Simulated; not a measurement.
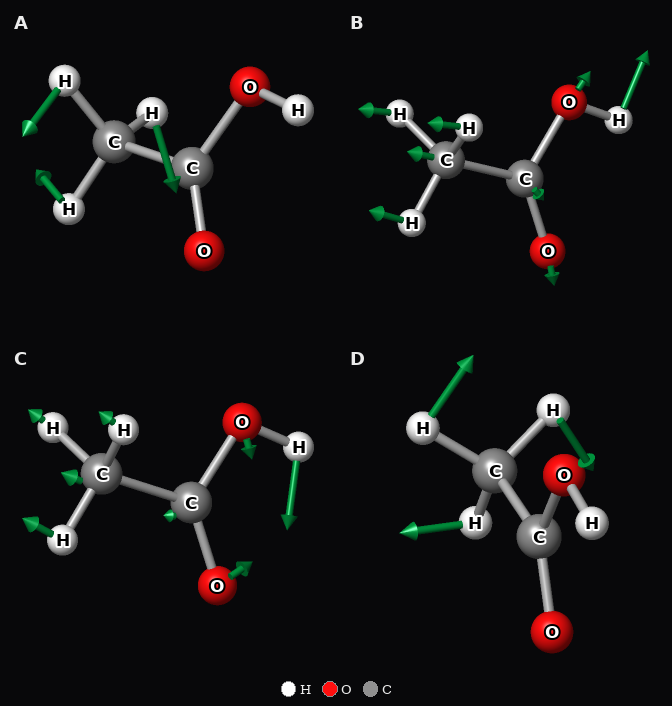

4 normal modes of one molecule or complex, as arrows. Harmonic vibrations computed with RKS PBE0-D4/def2-TZVP at a stationary point of the same level.

Match the panels to the wavenumbers 73 cm⁻¹, 592 cm⁻¹, 882 cm⁻¹, 1462 cm⁻¹.

Answer. A: 1462 cm⁻¹, H–C–H bending
B: 882 cm⁻¹
C: 592 cm⁻¹, angle bending
D: 73 cm⁻¹, a torsion or out-of-plane motion in which bond lengths and bond angles hardly change

Timing: the PBE0-D4/def2-TZVP vibrational analysis behind this (8 atoms in its input) took 77 s on 2 threads (processor not recorded). The program was a development build.
